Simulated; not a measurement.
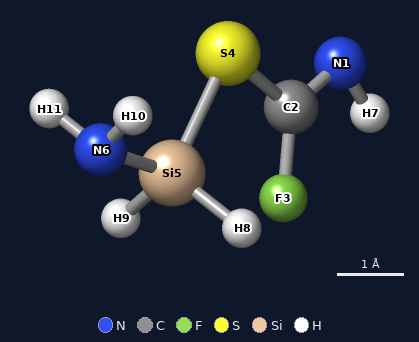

Fig. 1: The starting structure (ball-and-stick view, seen at a tilt; atoms are numbered from 1 in the order of the input).

**Run report: CH$_{5}$FN$_{2}$SSi, molecular dynamics (part 1 of 2)**

CH$_{5}$FN$_{2}$SSi, SMILES N=C(F)S[SiH2]N, computed with RKS r2SCANh/STO-3G.

It belongs to a series of runs on one base structure; here: dynamics from the start. Figures and captions count atoms from 1; the log counts them from 0 in places.

The input
```yaml
crystal:
  periodic: [false, false, false]
  atoms:
    - { symbol: "N", position_ang: [2.893453, -1.310146, 0.460692] }
    - { symbol: C, position_ang: [1.663791, -0.842645, 0.471657] }
    - { symbol: F, position_ang: [0.789562, -0.990886, 1.53407] }
    - { symbol: S, position_ang: [0.979289, 0.046754, -0.902673] }
    - { symbol: Si, position_ang: [-0.972481, 0.369598, -0.004085] }
    - { symbol: "N", position_ang: [-2.041963, 1.255883, -1.081384] }
    - { symbol: H, position_ang: [3.007616, -1.78705, 1.412924] }
    - { symbol: H, position_ang: [-0.832364, 1.159712, 1.197323] }
    - { symbol: H, position_ang: [-1.601706, -0.90268, 0.265389] }
    - { symbol: H, position_ang: [-1.644624, 2.185157, -1.343252] }
    - { symbol: H, position_ang: [-2.175273, 0.759405, -1.990061] }
basis:
  gaussian: { orbitals: STO-3G }
hamiltonian:
  xc: r2scanh
md:
  timestep: 0.25
  n_steps: 104
  ensemble: nvt_nose_hoover
  temperature: 1000.0
  initial_velocities: maxwell_boltzmann
  seed: 556677
  nose_hoover: { tau: 20.0, chain_length: 5 }
scf:
  lower_state_search: "off"
```

Run as:
```bash
dft run input.yaml --threads 1 --pin off --max-ram 2048MiB --backend cpu --events-out ev --progress --plain --runs-dir out
```

Output
```
Engine: dft, x86_64-unknown-linux-gnu
Functional definition: r2SCANh
  parameter a = 0.1
  parameter k0 = 0.174
  parameter k1 = 0.065
  parameter a1 = 4.9479
  exchange = (1 - a)*r2scan_x(k0 = k0, k1 = k1, a1 = a1) + a*exact_x
  correlation = r2scan_c
these checks for a lower state are left out or cut short: stability, starts, cluster_reference, orbital_swaps, neighbouring_geometries, increment
607 factors; integrals over basis functions are off by at most 9.2e-6 eV
mean field evaluation 1: about -25216.9500 eV, gradient 4.0e1 eV
mean field evaluation 2: about -25199.5075 eV, gradient 8.9e1 eV
mean field evaluation 4: about -25222.0163 eV, gradient 4.6e0 eV
mean field evaluation 8: about -25222.0149 eV, gradient 7.9e-2 eV
mean field evaluation 16: about -25222.0149 eV, gradient 2.2e-6 eV
mean field -25222.01487602 eV, -926.8919505981 hartree, gradient 2.2e-6 eV, S^2 0.000000; 0 other end points of the search recorded, 0 dependent functions left out
the calculation of the forces begins
reference -25222.01488195 eV, -926.8919508160 hartree; 32, 32 occupied and 11, 11 virtual orbitals, 607 factors
md step     0: t =     0.00 fs  T =  1000.0 K  F+E_penalty+E_count = -25222.01487602 eV  E_kin = 1.163340 eV  conserved = -25220.85153603 eV  (14 SCF iters)
these checks for a lower state are left out or cut short: stability, starts, cluster_reference, orbital_swaps, neighbouring_geometries, increment
607 factors; integrals over basis functions are off by at most 9.1e-6 eV
mean field -25221.99915212 eV, -926.8913727553 hartree, gradient 2.6e-6 eV, S^2 0.000000; 0 other end points of the search recorded, 0 dependent functions left out
the calculation of the forces begins
reference -25221.99915806 eV, -926.8913729735 hartree; 32, 32 occupied and 11, 11 virtual orbitals, 607 factors
md step     1: t =     0.25 fs  T =   986.7 K  F+E_penalty+E_count = -25221.99915212 eV  E_kin = 1.147845 eV  conserved = -25220.85130805 eV  (20 SCF iters)
[... from here on the SCF iterations and repeated set-up lines of each step are left out, up to the last step ...]
md step     2: t =     0.50 fs  T =   948.7 K  F+E_penalty+E_count = -25221.95460107 eV  E_kin = 1.103698 eV  conserved = -25220.85090985 eV  (20 SCF iters)
md step     3: t =     0.75 fs  T =   891.2 K  F+E_penalty+E_count = -25221.88717723 eV  E_kin = 1.036815 eV  conserved = -25220.85039265 eV  (20 SCF iters)
md step     4: t =     1.00 fs  T =   821.0 K  F+E_penalty+E_count = -25221.80481138 eV  E_kin = 0.955084 eV  conserved = -25220.84981395 eV  (20 SCF iters)
md step     5: t =     1.25 fs  T =   745.6 K  F+E_penalty+E_count = -25221.71648754 eV  E_kin = 0.867442 eV  conserved = -25220.84923490 eV  (20 SCF iters)
md step     6: t =     1.50 fs  T =   673.0 K  F+E_penalty+E_count = -25221.63124568 eV  E_kin = 0.782873 eV  conserved = -25220.84872047 eV  (20 SCF iters)
md step     7: t =     1.75 fs  T =   609.8 K  F+E_penalty+E_count = -25221.55714246 eV  E_kin = 0.709379 eV  conserved = -25220.84832959 eV  (20 SCF iters)
md step     8: t =     2.00 fs  T =   561.4 K  F+E_penalty+E_count = -25221.50030827 eV  E_kin = 0.653051 eV  conserved = -25220.84810650 eV  (20 SCF iters)
md step     9: t =     2.25 fs  T =   530.7 K  F+E_penalty+E_count = -25221.46427316 eV  E_kin = 0.617409 eV  conserved = -25220.84806378 eV  (14 SCF iters)
md step    10: t =     2.50 fs  T =   518.5 K  F+E_penalty+E_count = -25221.44974427 eV  E_kin = 0.603187 eV  conserved = -25220.84818385 eV  (14 SCF iters)
md step    11: t =     2.75 fs  T =   523.1 K  F+E_penalty+E_count = -25221.45486311 eV  E_kin = 0.608582 eV  conserved = -25220.84842364 eV  (20 SCF iters)
md step    12: t =     3.00 fs  T =   541.4 K  F+E_penalty+E_count = -25221.47584847 eV  E_kin = 0.629882 eV  conserved = -25220.84872994 eV  (20 SCF iters)
md step    13: t =     3.25 fs  T =   569.3 K  F+E_penalty+E_count = -25221.50780728 eV  E_kin = 0.662256 eV  conserved = -25220.84905591 eV  (20 SCF iters)
md step    14: t =     3.50 fs  T =   602.1 K  F+E_penalty+E_count = -25221.54547936 eV  E_kin = 0.700490 eV  conserved = -25220.84936911 eV  (20 SCF iters)
md step    15: t =     3.75 fs  T =   635.7 K  F+E_penalty+E_count = -25221.58376464 eV  E_kin = 0.739504 eV  conserved = -25220.84965581 eV  (20 SCF iters)
md step    16: t =     4.00 fs  T =   665.9 K  F+E_penalty+E_count = -25221.61798186 eV  E_kin = 0.774618 eV  conserved = -25220.84991644 eV  (20 SCF iters)
md step    17: t =     4.25 fs  T =   689.1 K  F+E_penalty+E_count = -25221.64391749 eV  E_kin = 0.801605 eV  conserved = -25220.85015551 eV  (21 SCF iters)
md step    18: t =     4.50 fs  T =   702.0 K  F+E_penalty+E_count = -25221.65779676 eV  E_kin = 0.816669 eV  conserved = -25220.85037664 eV  (21 SCF iters)
md step    19: t =     4.75 fs  T =   701.8 K  F+E_penalty+E_count = -25221.65630409 eV  E_kin = 0.816486 eV  conserved = -25220.85056743 eV  (21 SCF iters)
md step    20: t =     5.00 fs  T =   686.3 K  F+E_penalty+E_count = -25221.63680211 eV  E_kin = 0.798417 eV  conserved = -25220.85069767 eV  (21 SCF iters)
md step    21: t =     5.25 fs  T =   654.1 K  F+E_penalty+E_count = -25221.59781192 eV  E_kin = 0.760998 eV  conserved = -25220.85071752 eV  (21 SCF iters)
md step    22: t =     5.50 fs  T =   605.7 K  F+E_penalty+E_count = -25221.53975287 eV  E_kin = 0.704667 eV  conserved = -25220.85056893 eV  (21 SCF iters)
md step    23: t =     5.75 fs  T =   543.8 K  F+E_penalty+E_count = -25221.46579082 eV  E_kin = 0.632599 eV  conserved = -25220.85020255 eV  (21 SCF iters)
md step    24: t =     6.00 fs  T =   473.9 K  F+E_penalty+E_count = -25221.38249537 eV  E_kin = 0.551337 eV  conserved = -25220.84961053 eV  (21 SCF iters)
md step    25: t =     6.25 fs  T =   404.7 K  F+E_penalty+E_count = -25221.29983826 eV  E_kin = 0.470767 eV  conserved = -25220.84885696 eV  (21 SCF iters)
md step    26: t =     6.50 fs  T =   346.4 K  F+E_penalty+E_count = -25221.23009433 eV  E_kin = 0.403015 eV  conserved = -25220.84809007 eV  (21 SCF iters)
md step    27: t =     6.75 fs  T =   309.6 K  F+E_penalty+E_count = -25221.18550252 eV  E_kin = 0.360151 eV  conserved = -25220.84751395 eV  (21 SCF iters)
md step    28: t =     7.00 fs  T =   301.8 K  F+E_penalty+E_count = -25221.17514080 eV  E_kin = 0.351138 eV  conserved = -25220.84732019 eV  (14 SCF iters)
md step    29: t =     7.25 fs  T =   325.8 K  F+E_penalty+E_count = -25221.20206988 eV  E_kin = 0.379062 eV  conserved = -25220.84759621 eV  (14 SCF iters)
md step    30: t =     7.50 fs  T =   378.1 K  F+E_penalty+E_count = -25221.26199839 eV  E_kin = 0.439818 eV  conserved = -25220.84828667 eV  (14 SCF iters)
md step    31: t =     7.75 fs  T =   449.5 K  F+E_penalty+E_count = -25221.34410362 eV  E_kin = 0.522881 eV  conserved = -25220.84921412 eV  (21 SCF iters)
md step    32: t =     8.00 fs  T =   527.7 K  F+E_penalty+E_count = -25221.43368475 eV  E_kin = 0.613852 eV  conserved = -25220.85015815 eV  (21 SCF iters)
md step    33: t =     8.25 fs  T =   599.8 K  F+E_penalty+E_count = -25221.51553523 eV  E_kin = 0.697730 eV  conserved = -25220.85093032 eV  (21 SCF iters)
md step    34: t =     8.50 fs  T =   654.8 K  F+E_penalty+E_count = -25221.57687911 eV  E_kin = 0.761805 eV  conserved = -25220.85142103 eV  (21 SCF iters)
md step    35: t =     8.75 fs  T =   685.5 K  F+E_penalty+E_count = -25221.60919279 eV  E_kin = 0.797485 eV  conserved = -25220.85159594 eV  (21 SCF iters)
md step    36: t =     9.00 fs  T =   688.6 K  F+E_penalty+E_count = -25221.60887952 eV  E_kin = 0.801020 eV  conserved = -25220.85147349 eV  (21 SCF iters)
md step    37: t =     9.25 fs  T =   664.8 K  F+E_penalty+E_count = -25221.57709667 eV  E_kin = 0.773374 eV  conserved = -25220.85110024 eV  (21 SCF iters)
md step    38: t =     9.50 fs  T =   618.6 K  F+E_penalty+E_count = -25221.51908413 eV  E_kin = 0.719587 eV  conserved = -25220.85053853 eV  (21 SCF iters)
md step    39: t =     9.75 fs  T =   556.9 K  F+E_penalty+E_count = -25221.44319649 eV  E_kin = 0.647826 eV  conserved = -25220.84986417 eV  (21 SCF iters)
md step    40: t =    10.00 fs  T =   488.4 K  F+E_penalty+E_count = -25221.35969109 eV  E_kin = 0.568186 eV  conserved = -25220.84916734 eV  (21 SCF iters)
md step    41: t =    10.25 fs  T =   422.3 K  F+E_penalty+E_count = -25221.27928633 eV  E_kin = 0.491259 eV  conserved = -25220.84854708 eV  (21 SCF iters)
md step    42: t =    10.50 fs  T =   366.7 K  F+E_penalty+E_count = -25221.21159674 eV  E_kin = 0.426593 eV  conserved = -25220.84809385 eV  (21 SCF iters)
md step    43: t =    10.75 fs  T =   327.7 K  F+E_penalty+E_count = -25221.16370438 eV  E_kin = 0.381278 eV  conserved = -25220.84786792 eV  (14 SCF iters)
md step    44: t =    11.00 fs  T =   308.6 K  F+E_penalty+E_count = -25221.13920576 eV  E_kin = 0.359011 eV  conserved = -25220.84788029 eV  (14 SCF iters)
md step    45: t =    11.25 fs  T =   309.3 K  F+E_penalty+E_count = -25221.13800298 eV  E_kin = 0.359864 eV  conserved = -25220.84809049 eV  (13 SCF iters)
md step    46: t =    11.50 fs  T =   327.4 K  F+E_penalty+E_count = -25221.15686915 eV  E_kin = 0.380822 eV  conserved = -25220.84842458 eV  (13 SCF iters)
md step    47: t =    11.75 fs  T =   358.3 K  F+E_penalty+E_count = -25221.19054097 eV  E_kin = 0.416824 eV  conserved = -25220.84880170 eV  (21 SCF iters)
md step    48: t =    12.00 fs  T =   397.1 K  F+E_penalty+E_count = -25221.23294352 eV  E_kin = 0.461953 eV  conserved = -25220.84915805 eV  (21 SCF iters)
md step    49: t =    12.25 fs  T =   438.7 K  F+E_penalty+E_count = -25221.27818452 eV  E_kin = 0.510408 eV  conserved = -25220.84946140 eV  (21 SCF iters)
md step    50: t =    12.50 fs  T =   478.8 K  F+E_penalty+E_count = -25221.32111517 eV  E_kin = 0.557062 eV  conserved = -25220.84970717 eV  (21 SCF iters)
md step    51: t =    12.75 fs  T =   513.7 K  F+E_penalty+E_count = -25221.35746966 eV  E_kin = 0.597616 eV  conserved = -25220.84991081 eV  (21 SCF iters)
md step    52: t =    13.00 fs  T =   540.2 K  F+E_penalty+E_count = -25221.38371567 eV  E_kin = 0.628469 eV  conserved = -25220.85008810 eV  (21 SCF iters)
md step    53: t =    13.25 fs  T =   555.7 K  F+E_penalty+E_count = -25221.39684839 eV  E_kin = 0.646524 eV  conserved = -25220.85024978 eV  (21 SCF iters)
md step    54: t =    13.50 fs  T =   558.0 K  F+E_penalty+E_count = -25221.39430114 eV  E_kin = 0.649113 eV  conserved = -25220.85038436 eV  (21 SCF iters)
md step    55: t =    13.75 fs  T =   545.2 K  F+E_penalty+E_count = -25221.37415224 eV  E_kin = 0.634217 eV  conserved = -25220.85045596 eV  (21 SCF iters)
md step    56: t =    14.00 fs  T =   516.6 K  F+E_penalty+E_count = -25221.33568826 eV  E_kin = 0.601028 eV  conserved = -25220.85040616 eV  (21 SCF iters)
md step    57: t =    14.25 fs  T =   473.5 K  F+E_penalty+E_count = -25221.28028142 eV  E_kin = 0.550829 eV  conserved = -25220.85016773 eV  (21 SCF iters)
md step    58: t =    14.50 fs  T =   419.4 K  F+E_penalty+E_count = -25221.21236036 eV  E_kin = 0.487959 eV  conserved = -25220.84969241 eV  (21 SCF iters)
md step    59: t =    14.75 fs  T =   361.4 K  F+E_penalty+E_count = -25221.14004481 eV  E_kin = 0.420434 eV  conserved = -25220.84899055 eV  (21 SCF iters)
md step    60: t =    15.00 fs  T =   309.2 K  F+E_penalty+E_count = -25221.07486936 eV  E_kin = 0.359678 eV  conserved = -25220.84816371 eV  (21 SCF iters)
md step    61: t =    15.25 fs  T =   274.1 K  F+E_penalty+E_count = -25221.03012701 eV  E_kin = 0.318893 eV  conserved = -25220.84740672 eV  (21 SCF iters)
md step    62: t =    15.50 fs  T =   266.6 K  F+E_penalty+E_count = -25221.01783976 eV  E_kin = 0.310094 eV  conserved = -25220.84695727 eV  (14 SCF iters)
md step    63: t =    15.75 fs  T =   292.8 K  F+E_penalty+E_count = -25221.04514431 eV  E_kin = 0.340575 eV  conserved = -25220.84699798 eV  (14 SCF iters)
md step    64: t =    16.00 fs  T =   352.6 K  F+E_penalty+E_count = -25221.11151995 eV  E_kin = 0.410174 eV  conserved = -25220.84756624 eV  (14 SCF iters)
md step    65: t =    16.25 fs  T =   438.9 K  F+E_penalty+E_count = -25221.20817464 eV  E_kin = 0.510602 eV  conserved = -25220.84852993 eV  (22 SCF iters)
md step    66: t =    16.50 fs  T =   539.1 K  F+E_penalty+E_count = -25221.31995760 eV  E_kin = 0.627208 eV  conserved = -25220.84964811 eV  (22 SCF iters)
md step    67: t =    16.75 fs  T =   638.2 K  F+E_penalty+E_count = -25221.42897052 eV  E_kin = 0.742431 eV  conserved = -25220.85066967 eV  (22 SCF iters)
md step    68: t =    17.00 fs  T =   721.7 K  F+E_penalty+E_count = -25221.51844595 eV  E_kin = 0.839583 eV  conserved = -25220.85140830 eV  (22 SCF iters)
md step    69: t =    17.25 fs  T =   778.7 K  F+E_penalty+E_count = -25221.57573401 eV  E_kin = 0.905836 eV  conserved = -25220.85177052 eV  (22 SCF iters)
md step    70: t =    17.50 fs  T =   802.8 K  F+E_penalty+E_count = -25221.59395255 eV  E_kin = 0.933941 eV  conserved = -25220.85173624 eV  (22 SCF iters)
md step    71: t =    17.75 fs  T =   793.2 K  F+E_penalty+E_count = -25221.57247337 eV  E_kin = 0.922812 eV  conserved = -25220.85133690 eV  (22 SCF iters)
md step    72: t =    18.00 fs  T =   754.1 K  F+E_penalty+E_count = -25221.51656443 eV  E_kin = 0.877253 eV  conserved = -25220.85063705 eV  (22 SCF iters)
md step    73: t =    18.25 fs  T =   693.7 K  F+E_penalty+E_count = -25221.43640696 eV  E_kin = 0.807030 eV  conserved = -25220.84973879 eV  (22 SCF iters)
md step    74: t =    18.50 fs  T =   623.5 K  F+E_penalty+E_count = -25221.34547723 eV  E_kin = 0.725289 eV  conserved = -25220.84878552 eV  (22 SCF iters)
md step    75: t =    18.75 fs  T =   555.6 K  F+E_penalty+E_count = -25221.25828316 eV  E_kin = 0.646325 eV  conserved = -25220.84794776 eV  (22 SCF iters)
md step    76: t =    19.00 fs  T =   501.1 K  F+E_penalty+E_count = -25221.18769492 eV  E_kin = 0.582953 eV  conserved = -25220.84738398 eV  (22 SCF iters)
md step    77: t =    19.25 fs  T =   467.7 K  F+E_penalty+E_count = -25221.14247065 eV  E_kin = 0.544054 eV  conserved = -25220.84718705 eV  (14 SCF iters)
md step    78: t =    19.50 fs  T =   458.2 K  F+E_penalty+E_count = -25221.12576423 eV  E_kin = 0.533071 eV  conserved = -25220.84734940 eV  (14 SCF iters)
md step    79: t =    19.75 fs  T =   471.0 K  F+E_penalty+E_count = -25221.13514575 eV  E_kin = 0.547966 eV  conserved = -25220.84776799 eV  (21 SCF iters)
md step    80: t =    20.00 fs  T =   500.8 K  F+E_penalty+E_count = -25221.16406478 eV  E_kin = 0.582584 eV  conserved = -25220.84829108 eV  (21 SCF iters)
md step    81: t =    20.25 fs  T =   540.5 K  F+E_penalty+E_count = -25221.20409032 eV  E_kin = 0.628798 eV  conserved = -25220.84877841 eV  (21 SCF iters)
md step    82: t =    20.50 fs  T =   583.3 K  F+E_penalty+E_count = -25221.24705378 eV  E_kin = 0.678597 eV  conserved = -25220.84914339 eV  (21 SCF iters)
md step    83: t =    20.75 fs  T =   623.6 K  F+E_penalty+E_count = -25221.28645642 eV  E_kin = 0.725493 eV  conserved = -25220.84936197 eV  (21 SCF iters)
md step    84: t =    21.00 fs  T =   657.6 K  F+E_penalty+E_count = -25221.31795374 eV  E_kin = 0.765041 eV  conserved = -25220.84946093 eV  (21 SCF iters)
md step    85: t =    21.25 fs  T =   683.0 K  F+E_penalty+E_count = -25221.33908388 eV  E_kin = 0.794615 eV  conserved = -25220.84948876 eV  (21 SCF iters)
md step    86: t =    21.50 fs  T =   698.7 K  F+E_penalty+E_count = -25221.34861006 eV  E_kin = 0.812795 eV  conserved = -25220.84949685 eV  (21 SCF iters)
md step    87: t =    21.75 fs  T =   703.7 K  F+E_penalty+E_count = -25221.34581065 eV  E_kin = 0.818684 eV  conserved = -25220.84951869 eV  (21 SCF iters)
md step    88: t =    22.00 fs  T =   697.5 K  F+E_penalty+E_count = -25221.32999518 eV  E_kin = 0.811439 eV  conserved = -25220.84956328 eV  (21 SCF iters)
md step    89: t =    22.25 fs  T =   679.2 K  F+E_penalty+E_count = -25221.30039450 eV  E_kin = 0.790167 eV  conserved = -25220.84960708 eV  (21 SCF iters)
md step    90: t =    22.50 fs  T =   648.4 K  F+E_penalty+E_count = -25221.25651027 eV  E_kin = 0.754275 eV  conserved = -25220.84959925 eV  (21 SCF iters)
md step    91: t =    22.75 fs  T =   605.4 K  F+E_penalty+E_count = -25221.19888261 eV  E_kin = 0.704235 eV  conserved = -25220.84946913 eV  (21 SCF iters)
md step    92: t =    23.00 fs  T =   552.4 K  F+E_penalty+E_count = -25221.13012750 eV  E_kin = 0.642616 eV  conserved = -25220.84914855 eV  (21 SCF iters)
md step    93: t =    23.25 fs  T =   494.3 K  F+E_penalty+E_count = -25221.05590402 eV  E_kin = 0.575039 eV  conserved = -25220.84860501 eV  (21 SCF iters)
md step    94: t =    23.50 fs  T =   438.9 K  F+E_penalty+E_count = -25220.98529671 eV  E_kin = 0.510550 eV  conserved = -25220.84788156 eV  (21 SCF iters)
md step    95: t =    23.75 fs  T =   396.1 K  F+E_penalty+E_count = -25220.93004340 eV  E_kin = 0.460850 eV  conserved = -25220.84711832 eV  (21 SCF iters)
md step    96: t =    24.00 fs  T =   376.6 K  F+E_penalty+E_count = -25220.90231161 eV  E_kin = 0.438104 eV  conserved = -25220.84653482 eV  (21 SCF iters)
md step    97: t =    24.25 fs  T =   388.2 K  F+E_penalty+E_count = -25220.91134796 eV  E_kin = 0.451650 eV  conserved = -25220.84634970 eV  (21 SCF iters)
md step    98: t =    24.50 fs  T =   433.8 K  F+E_penalty+E_count = -25220.96013893 eV  E_kin = 0.504713 eV  conserved = -25220.84668711 eV  (21 SCF iters)
md step    99: t =    24.75 fs  T =   509.3 K  F+E_penalty+E_count = -25221.04352838 eV  E_kin = 0.592515 eV  conserved = -25220.84750697 eV  (21 SCF iters)
md step   100: t =    25.00 fs  T =   604.1 K  F+E_penalty+E_count = -25221.14877097 eV  E_kin = 0.702738 eV  conserved = -25220.84862117 eV  (20 SCF iters)
md step   101: t =    25.25 fs  T =   703.3 K  F+E_penalty+E_count = -25221.25833404 eV  E_kin = 0.818183 eV  conserved = -25220.84977420 eV  (20 SCF iters)
md step   102: t =    25.50 fs  T =   791.3 K  F+E_penalty+E_count = -25221.35379453 eV  E_kin = 0.920559 eV  conserved = -25220.85073501 eV  (21 SCF iters)
md step   103: t =    25.75 fs  T =   854.5 K  F+E_penalty+E_count = -25221.41948346 eV  E_kin = 0.994100 eV  conserved = -25220.85134790 eV  (20 SCF iters)
these checks for a lower state are left out or cut short: stability, starts, cluster_reference, orbital_swaps, neighbouring_geometries, increment
607 factors; integrals over basis functions are off by at most 1.1e-5 eV
mean field -25221.44506744 eV, -926.8710105190 hartree, gradient 2.8e-6 eV, S^2 0.000000; 0 other end points of the search recorded, 0 dependent functions left out
the calculation of the forces begins
reference -25221.44507344 eV, -926.8710107396 hartree; 32, 32 occupied and 11, 11 virtual orbitals, 607 factors
md step   104: t =    26.00 fs  T =   883.8 K  F+E_penalty+E_count = -25221.44506744 eV  E_kin = 1.028200 eV  conserved = -25220.85153432 eV  (20 SCF iters)
```

Run time: a run of the r2SCANh/STO-3G dynamics calculation behind this (11 atoms in its input) took 8.1 min on one thread of Intel Xeon Platinum 8259CL (Skylake/Cascade Lake), with a peak memory of 0.13 GiB. The host was shared, so the time is rough. The program was a development build.
